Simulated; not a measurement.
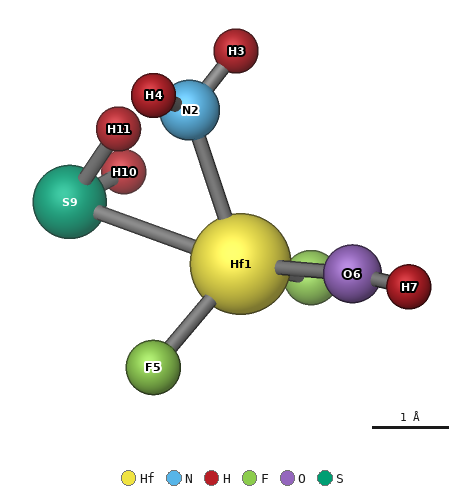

**Figure 1.** The input geometry (ball-and-stick view, seen at a tilt; atoms are numbered from 1 in the order of the input). Sticks mark near contacts. Bond lengths as drawn: F–Hf 1.92 to 1.93 Å, Hf–N 2.19 Å, Hf–O 1.92 Å, Hf–S 2.92 Å, H–N 1.01 Å, H–O 0.94 Å and H–S 1.34 to 1.56 Å.

## HfNH$_{5}$SOF$_{2}$: molecular dynamics (part 1 of 4)

System: HfNH$_{5}$SOF$_{2}$.
Method: RHF/def2-SVP.

It belongs to a series of runs on one base structure; here: dynamics from the highest image of the converged band. Figures and captions count atoms from 1; the log counts them from 0 in places.

What the program printed:
```
Engine: dft, aarch64-unknown-linux-gnu
Functional definition: HF
  exchange = exact_x
  correlation = 0
1362 factors; integrals over basis functions are off by at most 3.7e-4 eV
mean field evaluation 1: about -21108.2426 eV, gradient 6.1e1 eV
mean field evaluation 2: about -21108.3662 eV, gradient 6.1e1 eV
mean field evaluation 4: about -21115.2998 eV, gradient 3.2e0 eV
mean field evaluation 8: about -21115.3693 eV, gradient 3.4e-1 eV
mean field -21115.36979926 eV, -775.9755276111 hartree, gradient 7.0e-5 eV, S^2 0.000000; 0 other end points of the search recorded, 0 dependent functions left out
the calculation of the forces begins
reference -21115.36979926 eV, -775.9755276111 hartree; 33, 33 occupied and 98, 98 virtual orbitals, 1362 factors
md step     0: t =     0.00 fs  T =   300.0 K  F+E_penalty+E_count = -21115.36979926 eV  E_kin = 0.349002 eV  conserved = -21115.02079726 eV  (38 SCF iters)
these checks for a lower state are left out or cut short: starts, cluster_reference, orbital_swaps, neighbouring_geometries, increment
1362 factors; integrals over basis functions are off by at most 3.7e-4 eV
mean field evaluation 16: about -21115.3576 eV, gradient 1.3e0 eV
mean field -21115.36070137 eV, -775.9751932699 hartree, gradient 1.1e-5 eV, S^2 0.000000; 0 other end points of the search recorded, 0 dependent functions left out
the calculation of the forces begins
reference -21115.36070137 eV, -775.9751932699 hartree; 33, 33 occupied and 98, 98 virtual orbitals, 1362 factors
md step     1: t =     0.50 fs  T =   292.5 K  F+E_penalty+E_count = -21115.36070137 eV  E_kin = 0.340238 eV  conserved = -21115.02046313 eV  (38 SCF iters)
[... from here on the SCF iterations and repeated set-up lines of each step are left out, up to the last step ...]
md step     2: t =     1.00 fs  T =   273.3 K  F+E_penalty+E_count = -21115.33772913 eV  E_kin = 0.317971 eV  conserved = -21115.01975792 eV  (38 SCF iters)
md step     3: t =     1.50 fs  T =   251.5 K  F+E_penalty+E_count = -21115.31161120 eV  E_kin = 0.292567 eV  conserved = -21115.01904462 eV  (38 SCF iters)
md step     4: t =     2.00 fs  T =   236.1 K  F+E_penalty+E_count = -21115.29329359 eV  E_kin = 0.274623 eV  conserved = -21115.01867088 eV  (39 SCF iters)
md step     5: t =     2.50 fs  T =   231.9 K  F+E_penalty+E_count = -21115.28858382 eV  E_kin = 0.269809 eV  conserved = -21115.01877487 eV  (39 SCF iters)
md step     6: t =     3.00 fs  T =   237.9 K  F+E_penalty+E_count = -21115.29596751 eV  E_kin = 0.276734 eV  conserved = -21115.01923353 eV  (39 SCF iters)
md step     7: t =     3.50 fs  T =   248.1 K  F+E_penalty+E_count = -21115.30839932 eV  E_kin = 0.288612 eV  conserved = -21115.01978695 eV  (40 SCF iters)
md step     8: t =     4.00 fs  T =   255.4 K  F+E_penalty+E_count = -21115.31729076 eV  E_kin = 0.297092 eV  conserved = -21115.02019849 eV  (39 SCF iters)
md step     9: t =     4.50 fs  T =   254.4 K  F+E_penalty+E_count = -21115.31628582 eV  E_kin = 0.295962 eV  conserved = -21115.02032410 eV  (39 SCF iters)
md step    10: t =     5.00 fs  T =   243.7 K  F+E_penalty+E_count = -21115.30362295 eV  E_kin = 0.283511 eV  conserved = -21115.02011180 eV  (38 SCF iters)
md step    11: t =     5.50 fs  T =   226.3 K  F+E_penalty+E_count = -21115.28291057 eV  E_kin = 0.263290 eV  conserved = -21115.01962031 eV  (39 SCF iters)
md step    12: t =     6.00 fs  T =   208.8 K  F+E_penalty+E_count = -21115.26201837 eV  E_kin = 0.242956 eV  conserved = -21115.01906214 eV  (39 SCF iters)
md step    13: t =     6.50 fs  T =   198.5 K  F+E_penalty+E_count = -21115.24962471 eV  E_kin = 0.230865 eV  conserved = -21115.01875939 eV  (38 SCF iters)
md step    14: t =     7.00 fs  T =   198.9 K  F+E_penalty+E_count = -21115.25032040 eV  E_kin = 0.231387 eV  conserved = -21115.01893376 eV  (38 SCF iters)
md step    15: t =     7.50 fs  T =   208.0 K  F+E_penalty+E_count = -21115.26140964 eV  E_kin = 0.241923 eV  conserved = -21115.01948621 eV  (39 SCF iters)
md step    16: t =     8.00 fs  T =   218.7 K  F+E_penalty+E_count = -21115.27448079 eV  E_kin = 0.254444 eV  conserved = -21115.02003693 eV  (38 SCF iters)
md step    17: t =     8.50 fs  T =   224.2 K  F+E_penalty+E_count = -21115.28106314 eV  E_kin = 0.260830 eV  conserved = -21115.02023276 eV  (38 SCF iters)
md step    18: t =     9.00 fs  T =   221.7 K  F+E_penalty+E_count = -21115.27791757 eV  E_kin = 0.257901 eV  conserved = -21115.02001622 eV  (38 SCF iters)
md step    19: t =     9.50 fs  T =   213.5 K  F+E_penalty+E_count = -21115.26802013 eV  E_kin = 0.248407 eV  conserved = -21115.01961326 eV  (39 SCF iters)
md step    20: t =    10.00 fs  T =   204.6 K  F+E_penalty+E_count = -21115.25731845 eV  E_kin = 0.238017 eV  conserved = -21115.01930140 eV  (38 SCF iters)
md step    21: t =    10.50 fs  T =   198.9 K  F+E_penalty+E_count = -21115.25058071 eV  E_kin = 0.231374 eV  conserved = -21115.01920672 eV  (39 SCF iters)
md step    22: t =    11.00 fs  T =   197.8 K  F+E_penalty+E_count = -21115.24935974 eV  E_kin = 0.230071 eV  conserved = -21115.01928900 eV  (38 SCF iters)
md step    23: t =    11.50 fs  T =   200.3 K  F+E_penalty+E_count = -21115.25243915 eV  E_kin = 0.232986 eV  conserved = -21115.01945280 eV  (39 SCF iters)
md step    24: t =    12.00 fs  T =   204.2 K  F+E_penalty+E_count = -21115.25723735 eV  E_kin = 0.237604 eV  conserved = -21115.01963346 eV  (39 SCF iters)
md step    25: t =    12.50 fs  T =   207.2 K  F+E_penalty+E_count = -21115.26086385 eV  E_kin = 0.241060 eV  conserved = -21115.01980371 eV  (40 SCF iters)
md step    26: t =    13.00 fs  T =   206.9 K  F+E_penalty+E_count = -21115.26065469 eV  E_kin = 0.240719 eV  conserved = -21115.01993544 eV  (40 SCF iters)
md step    27: t =    13.50 fs  T =   201.8 K  F+E_penalty+E_count = -21115.25469535 eV  E_kin = 0.234724 eV  conserved = -21115.01997117 eV  (39 SCF iters)
md step    28: t =    14.00 fs  T =   191.6 K  F+E_penalty+E_count = -21115.24271589 eV  E_kin = 0.222874 eV  conserved = -21115.01984226 eV  (40 SCF iters)
md step    29: t =    14.50 fs  T =   178.4 K  F+E_penalty+E_count = -21115.22704362 eV  E_kin = 0.207501 eV  conserved = -21115.01954256 eV  (40 SCF iters)
md step    30: t =    15.00 fs  T =   166.2 K  F+E_penalty+E_count = -21115.21253512 eV  E_kin = 0.193337 eV  conserved = -21115.01919797 eV  (38 SCF iters)
md step    31: t =    15.50 fs  T =   159.5 K  F+E_penalty+E_count = -21115.20457239 eV  E_kin = 0.185550 eV  conserved = -21115.01902256 eV  (39 SCF iters)
md step    32: t =    16.00 fs  T =   160.5 K  F+E_penalty+E_count = -21115.20588286 eV  E_kin = 0.186739 eV  conserved = -21115.01914372 eV  (38 SCF iters)
md step    33: t =    16.50 fs  T =   167.8 K  F+E_penalty+E_count = -21115.21466700 eV  E_kin = 0.195183 eV  conserved = -21115.01948401 eV  (39 SCF iters)
md step    34: t =    17.00 fs  T =   176.9 K  F+E_penalty+E_count = -21115.22569168 eV  E_kin = 0.205848 eV  conserved = -21115.01984381 eV  (39 SCF iters)
md step    35: t =    17.50 fs  T =   183.3 K  F+E_penalty+E_count = -21115.23324290 eV  E_kin = 0.213183 eV  conserved = -21115.02005959 eV  (38 SCF iters)
md step    36: t =    18.00 fs  T =   183.7 K  F+E_penalty+E_count = -21115.23371555 eV  E_kin = 0.213661 eV  conserved = -21115.02005467 eV  (38 SCF iters)
md step    37: t =    18.50 fs  T =   178.0 K  F+E_penalty+E_count = -21115.22694458 eV  E_kin = 0.207123 eV  conserved = -21115.01982143 eV  (38 SCF iters)
md step    38: t =    19.00 fs  T =   169.3 K  F+E_penalty+E_count = -21115.21638016 eV  E_kin = 0.196952 eV  conserved = -21115.01942782 eV  (39 SCF iters)
md step    39: t =    19.50 fs  T =   162.5 K  F+E_penalty+E_count = -21115.20801641 eV  E_kin = 0.188998 eV  conserved = -21115.01901842 eV  (40 SCF iters)
md step    40: t =    20.00 fs  T =   162.8 K  F+E_penalty+E_count = -21115.20814486 eV  E_kin = 0.189390 eV  conserved = -21115.01875536 eV  (40 SCF iters)
md step    41: t =    20.50 fs  T =   173.7 K  F+E_penalty+E_count = -21115.22082960 eV  E_kin = 0.202089 eV  conserved = -21115.01874025 eV  (40 SCF iters)
md step    42: t =    21.00 fs  T =   195.4 K  F+E_penalty+E_count = -21115.24629050 eV  E_kin = 0.227314 eV  conserved = -21115.01897694 eV  (41 SCF iters)
md step    43: t =    21.50 fs  T =   224.7 K  F+E_penalty+E_count = -21115.28082562 eV  E_kin = 0.261450 eV  conserved = -21115.01937544 eV  (39 SCF iters)
md step    44: t =    22.00 fs  T =   256.6 K  F+E_penalty+E_count = -21115.31826941 eV  E_kin = 0.298500 eV  conserved = -21115.01976918 eV  (40 SCF iters)
md step    45: t =    22.50 fs  T =   286.0 K  F+E_penalty+E_count = -21115.35270305 eV  E_kin = 0.332759 eV  conserved = -21115.01994360 eV  (40 SCF iters)
md step    46: t =    23.00 fs  T =   311.3 K  F+E_penalty+E_count = -21115.38183567 eV  E_kin = 0.362114 eV  conserved = -21115.01972134 eV  (40 SCF iters)
md step    47: t =    23.50 fs  T =   335.7 K  F+E_penalty+E_count = -21115.40965615 eV  E_kin = 0.390546 eV  conserved = -21115.01911011 eV  (39 SCF iters)
md step    48: t =    24.00 fs  T =   367.7 K  F+E_penalty+E_count = -21115.44613472 eV  E_kin = 0.427713 eV  conserved = -21115.01842219 eV  (39 SCF iters)
md step    49: t =    24.50 fs  T =   416.2 K  F+E_penalty+E_count = -21115.50239150 eV  E_kin = 0.484193 eV  conserved = -21115.01819841 eV  (38 SCF iters)
md step    50: t =    25.00 fs  T =   484.6 K  F+E_penalty+E_count = -21115.58266150 eV  E_kin = 0.563747 eV  conserved = -21115.01891497 eV  (39 SCF iters)
md step    51: t =    25.50 fs  T =   564.5 K  F+E_penalty+E_count = -21115.67744133 eV  E_kin = 0.656747 eV  conserved = -21115.02069455 eV  (38 SCF iters)
md step    52: t =    26.00 fs  T =   635.2 K  F+E_penalty+E_count = -21115.76210528 eV  E_kin = 0.738904 eV  conserved = -21115.02320088 eV  (39 SCF iters)
md step    53: t =    26.50 fs  T =   668.1 K  F+E_penalty+E_count = -21115.80273623 eV  E_kin = 0.777183 eV  conserved = -21115.02555343 eV  (39 SCF iters)
md step    54: t =    27.00 fs  T =   639.6 K  F+E_penalty+E_count = -21115.77028918 eV  E_kin = 0.744114 eV  conserved = -21115.02617505 eV  (38 SCF iters)
md step    55: t =    27.50 fs  T =   550.6 K  F+E_penalty+E_count = -21115.66388621 eV  E_kin = 0.640482 eV  conserved = -21115.02340455 eV  (39 SCF iters)
md step    56: t =    28.00 fs  T =   441.8 K  F+E_penalty+E_count = -21115.53189857 eV  E_kin = 0.513939 eV  conserved = -21115.01795959 eV  (39 SCF iters)
md step    57: t =    28.50 fs  T =   380.1 K  F+E_penalty+E_count = -21115.45671536 eV  E_kin = 0.442206 eV  conserved = -21115.01450965 eV  (38 SCF iters)
md step    58: t =    29.00 fs  T =   405.2 K  F+E_penalty+E_count = -21115.48820585 eV  E_kin = 0.471411 eV  conserved = -21115.01679494 eV  (39 SCF iters)
md step    59: t =    29.50 fs  T =   491.3 K  F+E_penalty+E_count = -21115.59366537 eV  E_kin = 0.571541 eV  conserved = -21115.02212408 eV  (40 SCF iters)
md step    60: t =    30.00 fs  T =   574.2 K  F+E_penalty+E_count = -21115.69353530 eV  E_kin = 0.667963 eV  conserved = -21115.02557228 eV  (39 SCF iters)
md step    61: t =    30.50 fs  T =   606.1 K  F+E_penalty+E_count = -21115.73080434 eV  E_kin = 0.705071 eV  conserved = -21115.02573371 eV  (38 SCF iters)
md step    62: t =    31.00 fs  T =   577.9 K  F+E_penalty+E_count = -21115.69615970 eV  E_kin = 0.672238 eV  conserved = -21115.02392194 eV  (39 SCF iters)
md step    63: t =    31.50 fs  T =   508.0 K  F+E_penalty+E_count = -21115.61258809 eV  E_kin = 0.591035 eV  conserved = -21115.02155330 eV  (38 SCF iters)
md step    64: t =    32.00 fs  T =   425.6 K  F+E_penalty+E_count = -21115.51453826 eV  E_kin = 0.495161 eV  conserved = -21115.01937729 eV  (39 SCF iters)
md step    65: t =    32.50 fs  T =   358.8 K  F+E_penalty+E_count = -21115.43522676 eV  E_kin = 0.417442 eV  conserved = -21115.01778501 eV  (38 SCF iters)
md step    66: t =    33.00 fs  T =   328.7 K  F+E_penalty+E_count = -21115.39943422 eV  E_kin = 0.382388 eV  conserved = -21115.01704648 eV  (39 SCF iters)
md step    67: t =    33.50 fs  T =   345.2 K  F+E_penalty+E_count = -21115.41878920 eV  E_kin = 0.401542 eV  conserved = -21115.01724742 eV  (39 SCF iters)
md step    68: t =    34.00 fs  T =   405.8 K  F+E_penalty+E_count = -21115.49028974 eV  E_kin = 0.472078 eV  conserved = -21115.01821126 eV  (39 SCF iters)
md step    69: t =    34.50 fs  T =   498.0 K  F+E_penalty+E_count = -21115.59895022 eV  E_kin = 0.579311 eV  conserved = -21115.01963947 eV  (39 SCF iters)
md step    70: t =    35.00 fs  T =   602.6 K  F+E_penalty+E_count = -21115.72245295 eV  E_kin = 0.701086 eV  conserved = -21115.02136698 eV  (39 SCF iters)
md step    71: t =    35.50 fs  T =   696.9 K  F+E_penalty+E_count = -21115.83418000 eV  E_kin = 0.810751 eV  conserved = -21115.02342930 eV  (38 SCF iters)
md step    72: t =    36.00 fs  T =   754.8 K  F+E_penalty+E_count = -21115.90382564 eV  E_kin = 0.878099 eV  conserved = -21115.02572700 eV  (38 SCF iters)
md step    73: t =    36.50 fs  T =   750.7 K  F+E_penalty+E_count = -21115.90068560 eV  E_kin = 0.873361 eV  conserved = -21115.02732412 eV  (39 SCF iters)
md step    74: t =    37.00 fs  T =   673.2 K  F+E_penalty+E_count = -21115.80923892 eV  E_kin = 0.783125 eV  conserved = -21115.02611349 eV  (39 SCF iters)
md step    75: t =    37.50 fs  T =   548.6 K  F+E_penalty+E_count = -21115.65888349 eV  E_kin = 0.638158 eV  conserved = -21115.02072552 eV  (39 SCF iters)
md step    76: t =    38.00 fs  T =   449.2 K  F+E_penalty+E_count = -21115.53715227 eV  E_kin = 0.522525 eV  conserved = -21115.01462730 eV  (40 SCF iters)
md step    77: t =    38.50 fs  T =   446.8 K  F+E_penalty+E_count = -21115.53438344 eV  E_kin = 0.519787 eV  conserved = -21115.01459626 eV  (38 SCF iters)
md step    78: t =    39.00 fs  T =   541.4 K  F+E_penalty+E_count = -21115.65068922 eV  E_kin = 0.629812 eV  conserved = -21115.02087677 eV  (39 SCF iters)
md step    79: t =    39.50 fs  T =   658.8 K  F+E_penalty+E_count = -21115.79304665 eV  E_kin = 0.766445 eV  conserved = -21115.02660183 eV  (38 SCF iters)
md step    80: t =    40.00 fs  T =   723.7 K  F+E_penalty+E_count = -21115.86960253 eV  E_kin = 0.841864 eV  conserved = -21115.02773862 eV  (38 SCF iters)
md step    81: t =    40.50 fs  T =   711.1 K  F+E_penalty+E_count = -21115.85270160 eV  E_kin = 0.827219 eV  conserved = -21115.02548260 eV  (37 SCF iters)
md step    82: t =    41.00 fs  T =   641.3 K  F+E_penalty+E_count = -21115.76832808 eV  E_kin = 0.746058 eV  conserved = -21115.02227005 eV  (38 SCF iters)
md step    83: t =    41.50 fs  T =   551.7 K  F+E_penalty+E_count = -21115.66140527 eV  E_kin = 0.641789 eV  conserved = -21115.01961597 eV  (38 SCF iters)
md step    84: t =    42.00 fs  T =   475.5 K  F+E_penalty+E_count = -21115.57127929 eV  E_kin = 0.553150 eV  conserved = -21115.01812898 eV  (39 SCF iters)
md step    85: t =    42.50 fs  T =   432.4 K  F+E_penalty+E_count = -21115.52083534 eV  E_kin = 0.503046 eV  conserved = -21115.01778947 eV  (38 SCF iters)
md step    86: t =    43.00 fs  T =   427.8 K  F+E_penalty+E_count = -21115.51584535 eV  E_kin = 0.497712 eV  conserved = -21115.01813347 eV  (39 SCF iters)
md step    87: t =    43.50 fs  T =   457.9 K  F+E_penalty+E_count = -21115.55135614 eV  E_kin = 0.532722 eV  conserved = -21115.01863437 eV  (38 SCF iters)
md step    88: t =    44.00 fs  T =   515.9 K  F+E_penalty+E_count = -21115.61933709 eV  E_kin = 0.600224 eV  conserved = -21115.01911334 eV  (39 SCF iters)
md step    89: t =    44.50 fs  T =   594.6 K  F+E_penalty+E_count = -21115.71157819 eV  E_kin = 0.691750 eV  conserved = -21115.01982771 eV  (39 SCF iters)
md step    90: t =    45.00 fs  T =   683.5 K  F+E_penalty+E_count = -21115.81638158 eV  E_kin = 0.795146 eV  conserved = -21115.02123607 eV  (39 SCF iters)
md step    91: t =    45.50 fs  T =   764.1 K  F+E_penalty+E_count = -21115.91252765 eV  E_kin = 0.888947 eV  conserved = -21115.02358045 eV  (38 SCF iters)
md step    92: t =    46.00 fs  T =   808.7 K  F+E_penalty+E_count = -21115.96707538 eV  E_kin = 0.940792 eV  conserved = -21115.02628368 eV  (39 SCF iters)
md step    93: t =    46.50 fs  T =   789.6 K  F+E_penalty+E_count = -21115.94598062 eV  E_kin = 0.918617 eV  conserved = -21115.02736322 eV  (39 SCF iters)
md step    94: t =    47.00 fs  T =   704.9 K  F+E_penalty+E_count = -21115.84424203 eV  E_kin = 0.820033 eV  conserved = -21115.02420882 eV  (38 SCF iters)
md step    95: t =    47.50 fs  T =   603.6 K  F+E_penalty+E_count = -21115.71975558 eV  E_kin = 0.702239 eV  conserved = -21115.01751656 eV  (39 SCF iters)
md step    96: t =    48.00 fs  T =   568.2 K  F+E_penalty+E_count = -21115.67503682 eV  E_kin = 0.661036 eV  conserved = -21115.01400092 eV  (39 SCF iters)
md step    97: t =    48.50 fs  T =   638.2 K  F+E_penalty+E_count = -21115.76085560 eV  E_kin = 0.742460 eV  conserved = -21115.01839538 eV  (38 SCF iters)
md step    98: t =    49.00 fs  T =   763.3 K  F+E_penalty+E_count = -21115.91340685 eV  E_kin = 0.887924 eV  conserved = -21115.02548289 eV  (37 SCF iters)
md step    99: t =    49.50 fs  T =   856.3 K  F+E_penalty+E_count = -21116.02452250 eV  E_kin = 0.996163 eV  conserved = -21115.02835937 eV  (38 SCF iters)
md step   100: t =    50.00 fs  T =   872.1 K  F+E_penalty+E_count = -21116.04108010 eV  E_kin = 1.014583 eV  conserved = -21115.02649742 eV  (39 SCF iters)
md step   101: t =    50.50 fs  T =   823.1 K  F+E_penalty+E_count = -21115.98059527 eV  E_kin = 0.957586 eV  conserved = -21115.02300896 eV  (38 SCF iters)
md step   102: t =    51.00 fs  T =   747.3 K  F+E_penalty+E_count = -21115.88972573 eV  E_kin = 0.869354 eV  conserved = -21115.02037141 eV  (38 SCF iters)
md step   103: t =    51.50 fs  T =   676.9 K  F+E_penalty+E_count = -21115.80668729 eV  E_kin = 0.787483 eV  conserved = -21115.01920467 eV  (39 SCF iters)
md step   104: t =    52.00 fs  T =   628.0 K  F+E_penalty+E_count = -21115.74956184 eV  E_kin = 0.730614 eV  conserved = -21115.01894783 eV  (39 SCF iters)
md step   105: t =    52.50 fs  T =   605.0 K  F+E_penalty+E_count = -21115.72273521 eV  E_kin = 0.703801 eV  conserved = -21115.01893379 eV  (39 SCF iters)
md step   106: t =    53.00 fs  T =   607.9 K  F+E_penalty+E_count = -21115.72619321 eV  E_kin = 0.707251 eV  conserved = -21115.01894232 eV  (40 SCF iters)
md step   107: t =    53.50 fs  T =   636.0 K  F+E_penalty+E_count = -21115.75903044 eV  E_kin = 0.739884 eV  conserved = -21115.01914651 eV  (39 SCF iters)
md step   108: t =    54.00 fs  T =   685.4 K  F+E_penalty+E_count = -21115.81726765 eV  E_kin = 0.797407 eV  conserved = -21115.01986079 eV  (39 SCF iters)
md step   109: t =    54.50 fs  T =   746.3 K  F+E_penalty+E_count = -21115.88950307 eV  E_kin = 0.868152 eV  conserved = -21115.02135109 eV  (38 SCF iters)
md step   110: t =    55.00 fs  T =   799.4 K  F+E_penalty+E_count = -21115.95355497 eV  E_kin = 0.929938 eV  conserved = -21115.02361733 eV  (39 SCF iters)
md step   111: t =    55.50 fs  T =   818.2 K  F+E_penalty+E_count = -21115.97780589 eV  E_kin = 0.951872 eV  conserved = -21115.02593412 eV  (38 SCF iters)
md step   112: t =    56.00 fs  T =   780.1 K  F+E_penalty+E_count = -21115.93390394 eV  E_kin = 0.907528 eV  conserved = -21115.02637596 eV  (38 SCF iters)
md step   113: t =    56.50 fs  T =   689.9 K  F+E_penalty+E_count = -21115.82544519 eV  E_kin = 0.802583 eV  conserved = -21115.02286214 eV  (37 SCF iters)
md step   114: t =    57.00 fs  T =   598.6 K  F+E_penalty+E_count = -21115.71341417 eV  E_kin = 0.696404 eV  conserved = -21115.01700997 eV  (38 SCF iters)
```

The run behind this (11 atoms in its input) took 9.5 min (wall time) on 2 threads of Arm Neoverse V1, with a peak memory of 0.31 GiB. The command was `dft run input.yaml --threads 2 --pin off --max-ram 3072MiB --backend cpu --events-out ev --progress --plain --runs-dir out`. The host was shared, so the time is rough. The program was a development build.
